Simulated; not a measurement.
Single-point calculation of Na

- system: Na (2 atoms in the cell)
- method: DFT, PBE, plane waves, PAW, no spin polarisation

Figures and captions count atoms from 1; the log counts them from 0 in places.

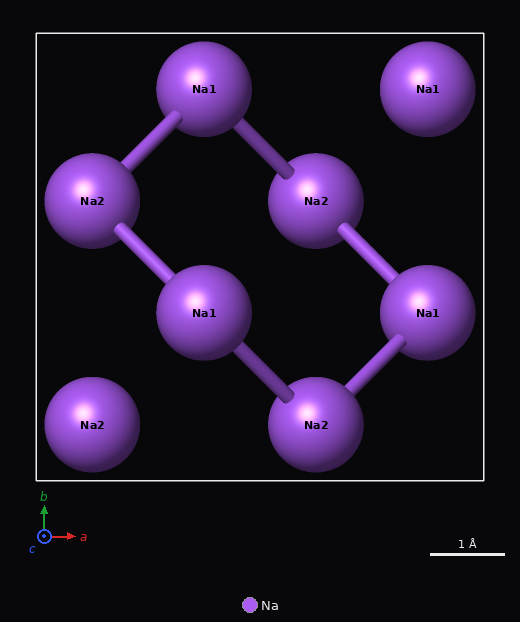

The structure (ball-and-stick view of the cell 4 times as large as that of the calculation, set on its symmetry axes, along the c axis; atoms are numbered from 1 in the order of the input). An atom can appear more than once, as a periodic image.

Input
```yaml
crystal:
  lattice:
    - [0.0, 3.0420980276, 3.0420980276]
    - [3.0420980276, 0.0, 3.0420980276]
    - [3.0420980276, 3.0420980276, 0.0]
  atoms:
    - { symbol: Na, position: [-0.125, -0.125, -0.125] }
    - { symbol: Na, position: [0.125, 0.125, 0.125] }
kpoints:
  mp_grid: { grid: [9, 9, 9], shift: [0.5, 0.5, 0.5] }
scf:
  occupations: { method: fermi_dirac, width: 0.05 }
  mixing: { preconditioner: none }
hamiltonian:
  xc: pbe
  pseudopotentials: { kind: paw }
output:
  forces: true
  stress: true
  eigenvalues: true
  populations: true
  write_density: true
  write_potential: true
  elf: true
  volumetric_format: npy
```

Machine: 1 thread of Arm Neoverse V1, 112 GiB of memory available, shared host.

Launched with:
```bash
dft run input.yaml --threads 1 --pin off --max-ram 2048MiB --backend cpu --events-out ev --progress --plain --runs-dir out
```

The program's output
```
Warning: crystal.symmetry: narrowed to the stabiliser of the k-point mesh — unitary ops 48 → 12; excluded 36 operations that carry a point of the 9×9×9 mesh (shift [0.5, 0.5, 0.5]) off the mesh (the run samples exactly the mesh kpoints.mp_grid names, as under crystal.symmetry.detect: false, and its converged state has the mesh's symmetry, not the crystal's; ε∞, the Born charges and the force constants of a linear response (`dielectric:` by the response, `phonons.method: dfpt`) are averaged over those of the crystal's operations that the state keeps within a tolerance, where `mesh_tensors`, `unaveraged_element` or `gamma_mean_max_change_ev_ang2` stands beside them; a row that `dielectric.field_direction` solves alone is averaged likewise, with nothing beside; a Γ-centred mesh of equal divisions is mapped onto itself by every operation and keeps the whole group, as does a half-shifted one under kpoints.further_shifts: images)
Engine: dft, aarch64-unknown-linux-gnu
Pseudopotentials: kind: paw
Pseudopotential: Na, paw, valence charge 9, recommended cutoff 420 eV (normal), Na.paw
Functional definition: PBE
  parameter kappa = 0.804
  parameter beta = 0.06672455060314922
  exchange = pbe_x(kappa = kappa, mu = beta*pi^2/3)
  correlation = pbe_c(beta = beta)
Crystal: 2 atoms, lattice volume = 56.305 Å³
Basis set: ecut = 420 eV, 1067 PW (Γ), exchange–correlation on 60×60×60 points (8 copies of the dense FFT grid, shifted against one another)
Bands: 13, of which v1, the nominal top of the filled ones, is band 9 counted from 1 (8 counted from 0)
Symmetry: 12 space group operations
k-points: 85 of 729
Non-local potential: Na, projectors of the file, l = 0: 3, l = 1: 2, l = 2: 1
PAW form: soft (Blöchl's): semilocal exchange-correlation on the pseudo side does not see the compensation charge
PAW one-centre angular grid: Na, 110 points (default); XC on 64 Gauss nodes
Initial density: superposition of atomic densities (neutral atoms: chi_scale 0, normalization atom), corrected by the library's trained network
Initial wavefunctions: pseudopotential atomic-orbital guess
Functional: x = pbe(κ = 0.804, μ = 0.2195149727645171), c = pbe(β = 0.06672455060314922)
SCF iter   1: F=—  HF=-2971.564481 eV  |F-HF|=—  |Δ(HF+E_count)|=         —  Δρ=9.15e-4  dr2=8.15e-4  ethr=1.77e-3  ⟨swp⟩=5.3  Hψ=5743  notcnv=0
SCF iter   2: F=—  HF=-2971.563717 eV  |F-HF|=—  |Δ(HF+E_count)|=   7.65e-4  Δρ=3.65e-4  dr2=1.66e-4  ethr=4.53e-6  ⟨swp⟩=2.4  Hψ=2440  notcnv=0
SCF iter   3: F=—  HF=-2971.563700 eV  |F-HF|=—  |Δ(HF+E_count)|=   1.69e-5  Δρ=2.52e-4  dr2=1.44e-5  ethr=9.25e-7  ⟨swp⟩=2.0  Hψ=1699  notcnv=0
SCF iter   4: F=—  HF=-2971.563691 eV  |F-HF|=—  |Δ(HF+E_count)|=   9.30e-6  Δρ=7.13e-5  dr2=1.20e-6  ethr=8.01e-8  ⟨swp⟩=2.0  Hψ=1785  notcnv=0
SCF iter   5: F=—  HF=-2971.563690 eV  |F-HF|=—  |Δ(HF+E_count)|=   6.06e-7  Δρ=2.05e-5  dr2=8.88e-8  ethr=6.68e-9  ⟨swp⟩=2.0  Hψ=1874  notcnv=0
SCF iter   6: F=-2971.563690 eV  HF=-2971.563690 eV  |F-HF|=1.56e-8  |Δ(HF+E_count)|=   7.43e-8  Δρ=6.47e-6  dr2=8.84e-9  ethr=4.93e-10  ⟨swp⟩=6.4  Hψ=5283  notcnv=0
SCF 1 converged in 6 iterations: F = -2971.563690 eV  dr2 = 8.84e-9
  greatest PAW one-centre occupation: 0.999 electrons in one spin orbital (limit 2), on the Na atom at site 1 (counted from 0), in its partial waves of l = 0
SCF converged after 6 iterations
Free energy (F): -2971.563690 eV
Harris-Foulkes:  -2971.563690 eV  (|F-HF|=1.56e-8)
Internal energy: -2971.557133 eV  (E = F + TS)
E sigma→0 (E₀):  -2971.560412 eV
Entropy (-TS):   -0.006557 eV (-3.278 meV/atom)
Fermi energy:    3.243053 eV
--- Per-component energies (eV) ---
  E_band       = -468.833175
  E_kinetic    = 242.109415
  E_local      = -2853.568625  (includes V_loc(G=0)·N_el)
  E_nonlocal   = 231.067425
  E_hartree    = 1045.535475
  E_xc         = -77.694200
  E_vxc        = -99.873927  (∫ρ·V_xc dr)
  E_paw        = -526.330016  (= ΣΔE_a)
  E_vpaw       = -79.643477  (= ΣTr[D̂ρ^β])
  E_aug_tail   = -0.000065  (compensation charges beyond the density's cutoff)
  E_ewald      = -1032.676543
  E_smearing   = -0.006557  (= −TS)
  E_closure    = -0.000000  (closes the sum)
  Σ components = -2971.563690   (vs F -2971.563690, Δ=0.00e0)
--- Forces (eV/Å), atoms counted from 1 ---
  atom   1  Na     0.00035343     0.00035343     0.00035343
  atom   2  Na    -0.00035343    -0.00035343    -0.00035343
  max |Σ_I F_I| component: 1.63e-19 eV/Å
--- Stress (GPa, compression-positive) ---
        6.053511      -0.068671      -0.068671
       -0.068671       6.053511      -0.068671
       -0.068671      -0.068671       6.053511
  P = ⅓ Tr σ = 6.0535 GPa (60.535 kbar)
--- Band table (eV; the first three rows and the last of 85) ---
  k-point 0: bands = ["-50.6137", "-50.5203", "-22.5963", "-22.5962", "-22.5962", "-22.3948", "-22.3931", "-22.3931", "-0.6566", "9.4293", "9.9485", "9.9485", "10.7266"]
  k-point 1: bands = ["-50.6109", "-50.5231", "-22.6044", "-22.5994", "-22.5954", "-22.3969", "-22.3901", "-22.3862", "-0.4469", "8.1422", "8.8589", "10.1185", "10.8956"]
  k-point 2: bands = ["-50.6045", "-50.5294", "-22.6154", "-22.6078", "-22.5966", "-22.3993", "-22.3821", "-22.3767", "0.0727", "6.1971", "8.5158", "9.7807", "10.5059"]
  k-point 84: bands = ["-50.5905", "-50.5433", "-22.6229", "-22.6229", "-22.6076", "-22.3973", "-22.3681", "-22.3681", "2.3332", "2.4518", "9.3373", "9.3373", "9.5351"]
--- Löwdin populations: 2 sites ---
  site symbol       q [e]
     0     Na      8.9369
     1     Na      8.9369
  spilling = 0.007012 (of n_electrons = 18.000000)
```

File rho_z.tsv
```
# z_ang	rho[e/angstrom^3]
# format = dft-planar-average/11
# lattice	0.000000000	3.042098028	3.042098028
# lattice	3.042098028	0.000000000	3.042098028
# lattice	3.042098028	3.042098028	0.000000000
# sites	2
# site	11	-0.760524507	-0.760524507	-0.760524507
# site	11	0.760524507	0.760524507	0.760524507
0.000000	4.404594e-1
0.143406	4.952116e-1
0.286812	6.181723e-1
0.430218	7.223184e-1
0.573624	7.407085e-1
0.717029	6.567059e-1
0.860435	4.974667e-1
1.003841	3.179971e-1
1.147247	1.754542e-1
1.290653	9.527248e-2
1.434059	6.244347e-2
1.577465	4.977852e-2
1.720871	4.353677e-2
1.864276	4.075380e-2
2.007682	3.962928e-2
2.151088	3.920657e-2
2.294494	3.962928e-2
2.437900	4.075380e-2
2.581306	4.353677e-2
2.724712	4.977852e-2
2.868118	6.244347e-2
3.011523	9.527248e-2
3.154929	1.754542e-1
3.298335	3.179971e-1
3.441741	4.974667e-1
3.585147	6.567059e-1
3.728553	7.407085e-1
3.871959	7.223184e-1
4.015365	6.181723e-1
4.158770	4.952116e-1
```

File v_z.tsv
```
# z_ang	v_es[eV]	v_tot[eV]
# format = dft-planar-average/11
# xc	pbe
# density_cutoff_ev	1680
# datasets	Na=:simpson_from_first_knot:soft
# lattice	0.000000000	3.042098028	3.042098028
# lattice	3.042098028	0.000000000	3.042098028
# lattice	3.042098028	3.042098028	0.000000000
# sites	2
# site	11	-0.760524507	-0.760524507	-0.760524507
# site	11	0.760524507	0.760524507	0.760524507
0.000000	-2.384950e0	-1.050378e1
0.143406	-2.486117e0	-1.055502e1
0.286812	-2.696184e0	-1.063841e1
0.430218	-2.779980e0	-1.058060e1
0.573624	-2.504531e0	-1.016197e1
0.717029	-1.779497e0	-9.264258e0
0.860435	-6.725376e-1	-7.982746e0
1.003841	6.366012e-1	-6.480824e0
1.147247	1.909841e0	-4.929914e0
1.290653	2.944743e0	-3.566041e0
1.434059	3.677502e0	-2.544062e0
1.577465	4.179514e0	-1.834568e0
1.720871	4.537515e0	-1.340333e0
1.864276	4.786147e0	-1.034311e0
2.007682	4.933292e0	-9.302270e-1
2.151088	4.982036e0	-9.278606e-1
2.294494	4.933292e0	-9.302270e-1
2.437900	4.786147e0	-1.034311e0
2.581306	4.537515e0	-1.340333e0
2.724712	4.179514e0	-1.834568e0
2.868118	3.677502e0	-2.544062e0
3.011523	2.944743e0	-3.566041e0
3.154929	1.909841e0	-4.929914e0
3.298335	6.366012e-1	-6.480824e0
3.441741	-6.725376e-1	-7.982746e0
3.585147	-1.779497e0	-9.264258e0
3.728553	-2.504531e0	-1.016197e1
3.871959	-2.779980e0	-1.058060e1
4.015365	-2.696184e0	-1.063841e1
4.158770	-2.486117e0	-1.055502e1
```

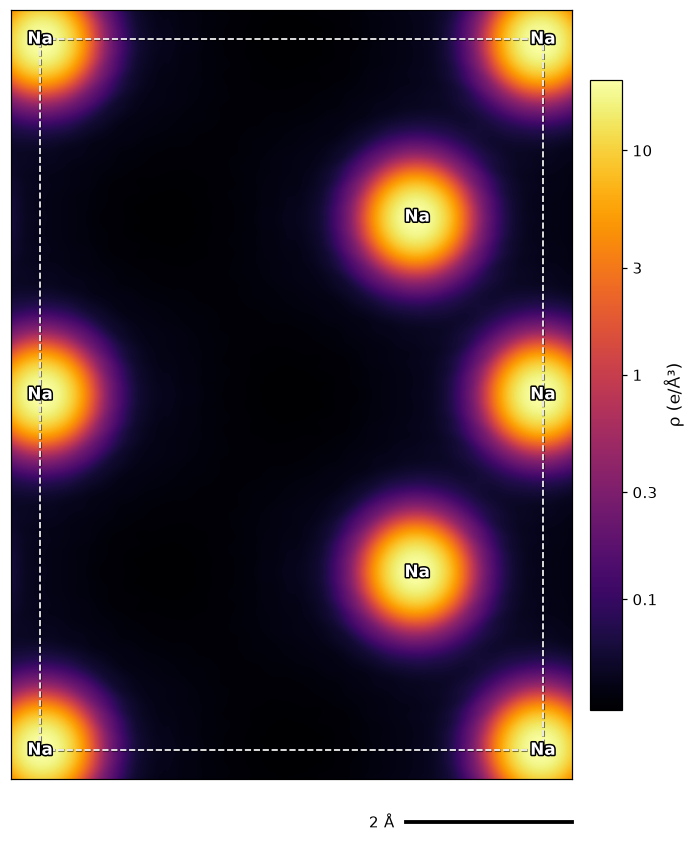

Valence charge density (pseudo) on the (110) plane of the conventional cell. Na–Na (2.63 Å): ρ is about 0.06 e/Å³ halfway. Away from the nuclei the density in this plane falls to 0.03 e/Å³ at its lowest. Core electrons are frozen (PAW), so the fields are smoothed inside the atomic spheres.

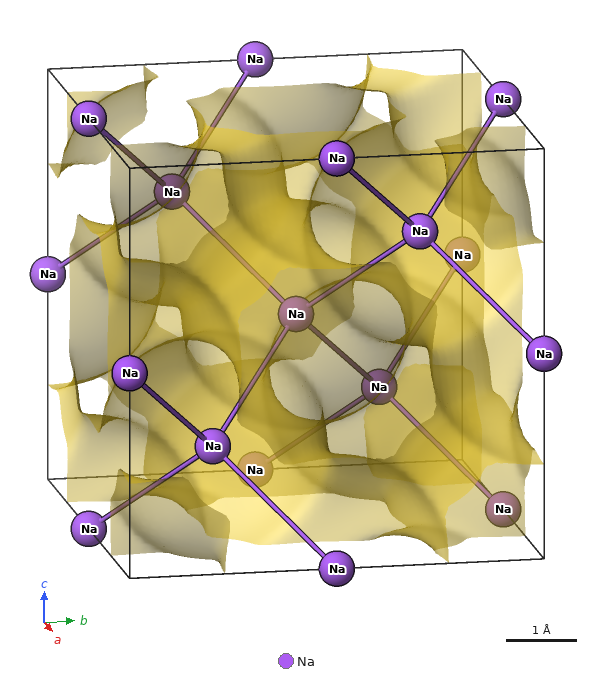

Isosurface of the electron localisation function at 0.4 (yellow), seen slightly off an axis. Only the valence region is drawn (cores and ρ < 0.01 e/Å³ removed). Sticks mark near contacts. The outline is the cell set on symmetry axes. Along the contacts the grid gives the following. Na–Na (2.63 Å): the ELF is about 0.05 at the midpoint; no shared electron pair.

Results in brief

```json
{"quantity": "outcome", "value": "converged"}
{"quantity": "space group (tolerance 0.01 Å)", "value": "Fd-3m (227)"}
{"quantity": "electrons treated", "value": "18"}
{"quantity": "free energy", "value": "−2971.5637 eV"}
{"quantity": "Fermi energy", "value": "3.243 eV"}
{"quantity": "pressure", "value": "6.05 GPa"}
{"quantity": "largest force (length of the vector)", "value": "0.001 eV/Å"}
{"quantity": "wall time", "value": "3.9 s"}
{"quantity": "peak memory", "value": "0.33 GiB"}
```

Remarks

Settings chosen away from the usual ones: scf.mixing.preconditioner = "none", kpoints.mp_grid.shift = [0.5, 0.5, 0.5]. The program warns: the k-point mesh lowers the symmetry that the run can use. The cell is under a pressure of 6.1 GPa at this level, so it is not at its equilibrium volume.
